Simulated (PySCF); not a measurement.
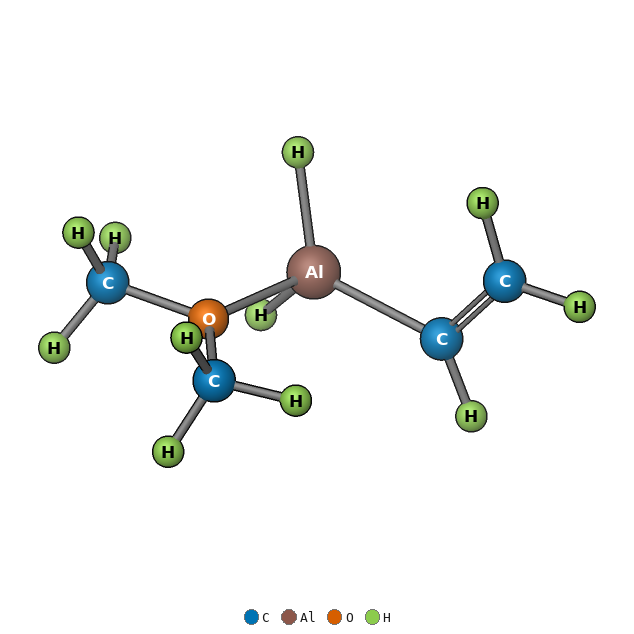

The geometry was computed by an optimisation with GFN2-xTB. No frequency run is at hand to confirm it as a minimum. Level of theory: PBE0/def2-SVPD, gas phase (PySCF 2.14.0). Excitations: vertical, linear response.

Predict the main results.

The species is C₄H₁₁AlO (`C=[CH][AlH2-][O+](C)C`).
- dipole moment: 4.94 D
- HOMO energy (Kohn–Sham orbital): −7.17 eV
- LUMO energy (Kohn–Sham orbital): −0.09 eV
- HOMO–LUMO gap: 7.08 eV
- mean static polarisability: 84.7 bohr³
- lowest vertical singlet excitation: 5.64 eV
- its oscillator strength: 0.005
- brightest of the 6 lowest singlets: 6.73 eV
- its oscillator strength: 0.20

The geometry is semi-empirical. Around Al such bond lengths and angles can be off by a tenth of an ångström or more and by several degrees, and values that hang on the shape move with them.

Cost: the TDDFT PBE0/def2-SVPD run behind this (17 atoms in its input) needed 24 s on one thread of Intel Xeon 6975P-C, with a peak memory of 0.86 GiB. The host was shared, so the time is rough.
